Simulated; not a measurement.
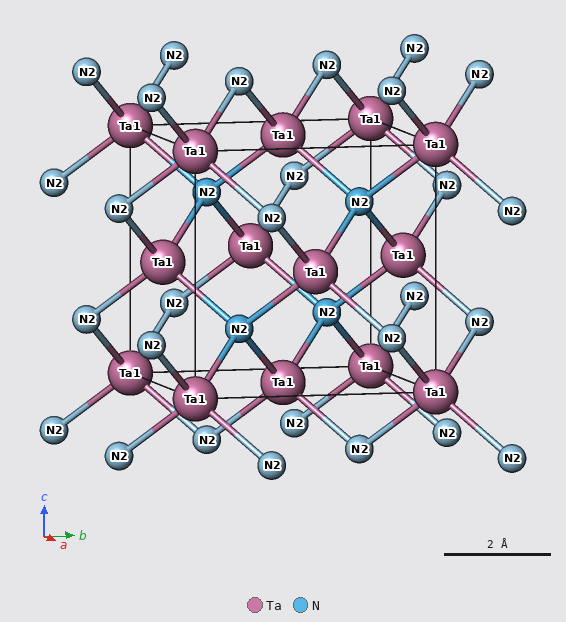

Figure 1. The structure as given in the input (ball-and-stick view of the cell 4 times as large as that of the calculation, set on its symmetry axes, seen slightly off an axis; neighbours outside the cell are drawn fainter; atoms are numbered from 1 in the order of the input). An atom can appear more than once, as a periodic image. Near neighbours in the periodic cell (some may lie outside the picture): Ta has 4 N at 2.05 Å; N has 4 Ta at 2.05 Å.

**Single-point calculation of TaN**

The run: single-point calculation of TaN (F-43m, 2 atoms in the cell). Method and program: DFT, r2SCAN, plane waves, PAW, spin-polarised.

The structure was built on a prototype by a generator; it need not be a known phase. The run did not end well. Figures and captions count atoms from 1; the log counts them from 0 in places.

What the program printed
```
Engine: dft, aarch64-unknown-linux-gnu
Pseudopotentials: kind: paw
Pseudopotential: Ta, paw, valence charge 13, recommended cutoff 500 eV (meta_gga), Ta.paw
Pseudopotential: N, paw, valence charge 5, recommended cutoff 500 eV (meta_gga), N.paw
Functional definition: r2SCAN
  parameter k0 = 0.174
  parameter k1 = 0.065
  parameter a1 = 4.9479
  exchange = r2scan_x(k0 = k0, k1 = k1, a1 = a1)
  correlation = r2scan_c
Crystal: 2 atoms, lattice volume = 26.506 Å³
Basis set: ecut = 500 eV, 645 PW (Γ), exchange–correlation on 100×100×100 points (64 copies of the dense FFT grid, shifted against one another)
Bands: 14, of which v1, the nominal top of the filled ones, is band 9 counted from 1 (8 counted from 0)
Symmetry: 24 space group operations
Space group: F-43m (ITA 216), of the structure as read, at distance tolerance 3.0e-5 Å
Magnetic group: BNS 216.74 (UNI 1576), of the structure as read, at distance tolerance 3.0e-5 Å
k-points: 72 of 1728 (time reversal used)
Non-local potential: Ta, projectors of the file, l = 0: 3, l = 1: 2, l = 2: 2, l = 3: 1
Non-local potential: N, projectors of the file, l = 0: 2, l = 1: 2, l = 2: 1
PAW form: soft (Blöchl's): semilocal exchange-correlation on the pseudo side does not see the compensation charge
PAW frozen core: Ta, regenerated for the run's functional (the file was generated under x = pbe(κ = 0.804, μ = 0.2195149727645171), c = pbe(β = 0.06672455060314922))
PAW frozen core: N, regenerated for the run's functional (the file was generated under x = pbe(κ = 0.804, μ = 0.2195149727645171), c = pbe(β = 0.06672455060314922))
PAW one-centre angular grid: Ta, 590 points (default); XC on 160 Gauss nodes
PAW one-centre angular grid: N, 302 points (default); XC on 160 Gauss nodes
Initial density: superposition of atomic densities (chi_scale 0.1, normalization cell, long waves kept (reshape's long-wave potential 0.00 eV rms))
Starting moments: Σ|m| = 2 μB on 1 of 2 sites
Initial wavefunctions: pseudopotential atomic-orbital guess
Functional: x = r2scan, c = r2scan; τ floored in thin density (d = 2e-4 eV/Å³)
SCF iter   1: F=—  HF=-10330.135404 eV  |F-HF|=—  |Δ(HF+E_count)|=         —  Δρ=4.72e-2 (↑4.18e-2 ↓4.72e-2)  dr2=1.49e0  dr2_τ=1.07e-1  dr2_m=1.90e-1  M=0.863 μB ∫|m|=0.989 μB  β_m=0.53  ethr=3.10e-3  ⟨swp⟩=2.1  Hψ=14236  notcnv=0
Mixer restart at iter 1: flushing history
preconditioner: auto → none  [metal: Δε(μ)=0.011 eV  Ē_g=12.387 eV  σ=0.050 eV  W_gap=0.12  n_scr=8 (ndim 8)  ℏωp=22.8 eV  f_vac=0.000  D(μ)=1.42/eV (n_scr^D=14)  sad-step TF]
Error: did not converge after 1 iterations: dr2 = 1.49e0 (threshold 1.00e-7), under the density mixer `broyden`, which `scf.mixing.algorithm: auto` chose by the deck's other keys (type `scf.mixing.algorithm: broyden` to keep it); raise `scf.max_iter`, which need not help a stalled SCF, or adjust the mixing (`scf.mixing`) or, under a smearing, its width (`scf.occupations.width`, in either direction: another width is another result); this SCF holds its density and magnetisation to the symmetry operations that it keeps, and cannot end on a state that breaks one of them: if the state sought breaks one, re-run with `crystal.symmetry.detect: false`, without `crystal.symmetry.time_reversal: true`, on a non-collinear deck whose state breaks time reversal, with `crystal.symmetry.time_reversal: false` beside it (there exact exchange or a DFT+U term alone can polarise the run; a magnetic state wants starting moments), where the deck allows it (that run may end on another state, and need not converge either); the iterations of this SCF solved its open shells (`scf.mixing.spin_hold`): under `scf.lower_state_search: off` none does, but the run then seeks no lower state either and can end higher; this run sums exchange and correlation on more points than the dense box has (`basis.xc_grid`), where a deck that converges on the dense box may not converge: try another level (where the key is left out runs that use forces, runs that use the stress, dielectric runs by a finite field, finite-displacement phonons, runs of phonons.displacement_patterns under a GGA or a meta-GGA, phonons by method: dfpt, dielectric runs by the response, runs on support functions, runs on PAW files under a meta-GGA or a hybrid on one, runs at kind: all_electron or under a hybrid on a GGA, runs under a text's formulas of a gradient, and runs on PAW files that evaluate rPW86 or Becke's exchange or LYP's correlation can take a finer level, which can go by the root key accuracy; a number is taken as typed), or, where it is served, `1`, the dense box, on which forces and the stress change with where the atoms sit on the grid; a lower level also moves a field's Born charges, by the response (dielectric, § Limitations, in the input reference) or by a finite field; under a meta-GGA, try another mixer (`scf.mixing.algorithm: anderson`); mind that the stability of the state on which such a run converges can go unchecked at the default of `scf.lower_state_search`; see `basis.xc_grid`, Limitations
```

This output came from the following input.

Input file
```yaml
crystal:
  lattice:
    - [0.0, 2.3665051011, 2.3665051011]
    - [2.3665051011, 0.0, 2.3665051011]
    - [2.3665051011, 2.3665051011, 0.0]
  atoms:
    - { symbol: Ta, position: [0.0, 0.0, 0.0], spin: 2.0 }
    - { symbol: "N", position: [0.25, 0.25, 0.25] }
basis:
  ecutwfc: 500
  ecutrho_ratio: 4
kpoints:
  mp_grid: { grid: [12, 12, 12] }
hamiltonian:
  xc: r2scan
scf:
  occupations: { method: gaussian, width: 0.05 }
  max_iter: 1
output:
  forces: true
  stress: true
magnetization:
  spin_polarized: true
```

Launched with:
```bash
dft run input.yaml --threads 2 --pin off --max-ram 2662MiB --backend cpu --events-out ev --progress --plain --runs-dir out
```

Outcome

```csv
quantity,value
outcome,not converged
space group (tolerance 0.01 Å),F-43m (216)
hardware,"2 threads of Arm Neoverse V2, 24 GiB of memory available, shared host"
wall time,1.6 s (CPU time 3 s)
peak memory,0.35 GiB
```

Diagnosis

A setting was made wrong on purpose: too few SCF iterations. The cap is below what the field needs. The run did not converge: “did not converge after 1 iterations: dr2 = 1.49e0 (threshold 1.00e-7), under the density mixer `broyden`, which `scf.mixing.algorithm: auto` chose by the deck's other keys (type `scf.mixing.algorithm: broyden` to keep it) …” Its last values are not results.
